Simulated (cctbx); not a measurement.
# Structure factors of YRh: free atoms against the crystal

YRh, cubic, space group Pm3̄m (No. 221), with a = 3.436 Å. Static structure factors of the conventional cell, from a PBE density from GPAW (a 450 eV cutoff and 7 × 7 × 7 k-points), are set against those of free spherical atoms at the same places. The geometry is the one relaxed with PBE.

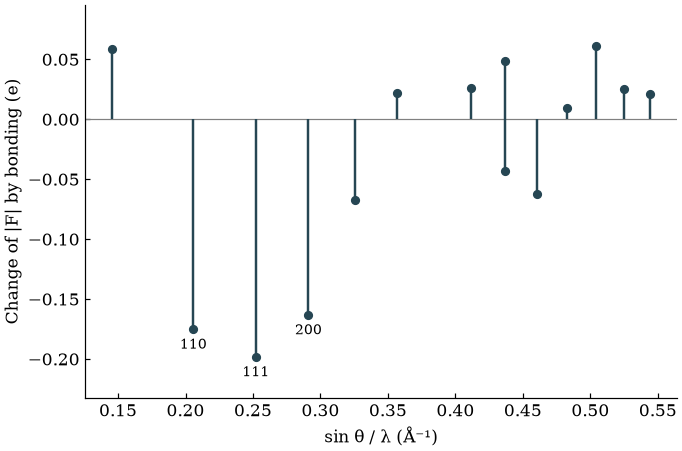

Among the reflections shown the largest change is on 111: |F| goes from 4.71 to 4.51 e, a change of −4.2 %. Past 0.36 Å⁻¹ no reflection shown changes by more than 0.07 e. The outer electrons, which bonding moves, are spread out in space, so they scatter to low angles; the compact cores rule the rest.

| reflection | d (Å) | free atoms (e) | crystal (e) | change (e) |
| --- | --- | --- | --- | --- |
| 100 | 3.436 | 6.11 | 6.17 | 0.059 |
| 110 | 2.429 | 66.06 | 65.89 | −0.175 |
| 111 | 1.984 | 4.71 | 4.51 | −0.198 |
| 200 | 1.718 | 57.95 | 57.79 | −0.163 |
| 210 | 1.536 | 3.92 | 3.85 | −0.067 |
| 211 | 1.403 | 52.59 | 52.61 | 0.022 |
| 220 | 1.215 | 48.71 | 48.74 | 0.026 |
| 300 | 1.145 | 3.10 | 3.06 | −0.043 |

The structure is taken as given: this run doesn't tell whether it is the form that the compound takes at room conditions.

Values given without a source come from calculations.

Measured cost of this study's runs, whether or not they are used above (YRh), all on 1 thread of Intel Xeon at 2.80GHz (Skylake/Cascade Lake), shared host:

| program | run | level | atoms | k-mesh | cutoff | wall time |
| --- | --- | --- | --- | --- | --- | --- |
| GPAW | SCF and density | PBE | 2 | 7×7×7 | 450 eV | 14 s |
| cctbx | structure factors | – | – | – | – | 0.32 s |

Each time is that of one step. Some steps read the files of earlier runs, which need not all be listed here.
